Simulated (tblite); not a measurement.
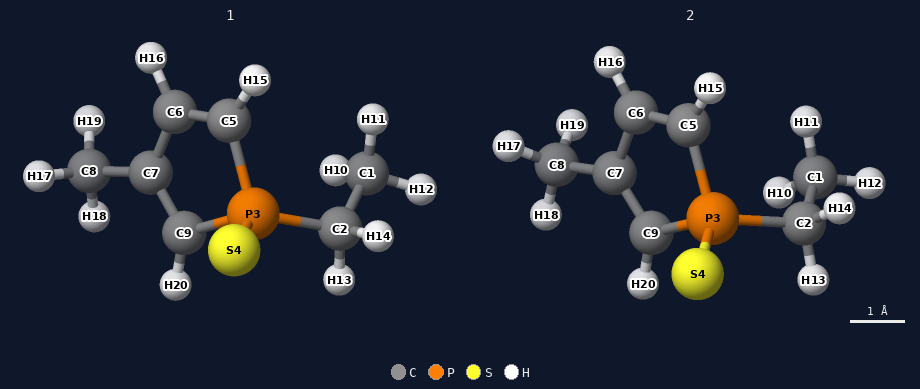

Two geometries of C7H11PS, drawn at one scale. One is the start of a relaxation, the other its converged end. The picture is a ball-and-stick view, seen at a tilt.

All numbers below come from GFN2-xTB geometry optimisation, gas phase in tblite. 

**Which one is relaxed?**

Structure 2 is the relaxed one. The largest move after the best rigid fit is that of H11, 0.65 Å. Largest moves by element: H 0.65 Å, S 0.51 Å, C 0.29 Å, P 0.16 Å. Among the contacts that change: P3–S4 1.687 → 1.942 Å, C2–P3 1.779 → 1.848 Å, C6–C7 1.408 → 1.462 Å, C6–H16 1.118 → 1.080 Å. Among the angles between lasting bonds that change: S4–P3–C5 107.7° → 116.4°, S4–P3–C9 110.7° → 117.0°, C2–P3–C5 113.4° → 107.4°. Groups turn about C7–C8 by about 25°, C2–P3 by about 25°. After 107 geometry steps the energy has fallen by 54.2 kcal/mol.

The GFN2-xTB geometry optimisation behind this (20 atoms in its input) took 0.8 s (wall time) on one thread of Intel Xeon 6975P-C, with a peak memory of 0.18 GiB. The host was shared with other jobs, which can slow a run.
